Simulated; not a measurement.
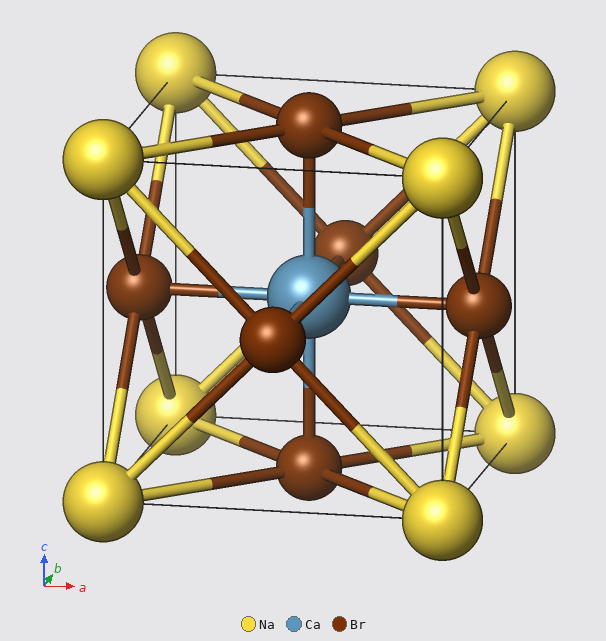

The figure gives a ball-and-stick picture of the atoms, viewed slightly off an axis. The conventional unit cell is drawn as a box.

NaCaBr₃, space group P4/mmm (No. 123), a = 5.557 Å, b = 5.557 Å, c = 5.669 Å, α = 90.00°, β = 90.00°, γ = 90.00°. Starting structure: a structure type filled with these elements by a generator (whether the compound takes this form wasn't checked). The cell was then strained or its atoms displaced on purpose. The program was used for an electronic-structure calculation on it.

This one geometry was computed with an electronic-structure code (DFT, plane waves, PAW) at three levels of theory: r2SCAN, PBE and HSE06. It was relaxed with r2SCAN and then strained.

Question: How does the band gap change with the level of theory?

Answer: PBE: a gap of 3.06 eV, indirect; r2SCAN: a gap of 3.77 eV, indirect; HSE06: a gap of 4.17 eV, indirect.

Question: Collect the results in a table.

Answer:
| level | cutoff (eV) | k-mesh of the run's cell | gap (eV) | pressure (GPa) |
| --- | --- | --- | --- | --- |
| r2SCAN | 500 | 4×4×4 | 3.77 | 0.6 |
| PBE | 420 | 4×4×4 | 3.06 | 1.0 |
| HSE06 | 420 | 4×4×4 | 4.17 | 0.8 |

Gaps are taken on the k-mesh, the band path or extra points of each run.

Wall-clock times with 5 atoms in the input: PBE single point, 6.5 s; r2SCAN single point, 17 s; HSE06 single point, 6.6 min. They ran on 2 threads (processor not recorded). Launch command: `dft run input.yaml --threads 2 --pin off --max-ram 2211MiB --backend cpu --events-out ev --progress --plain --runs-dir out`. Each time covers all that its run computed. The program was a development build.
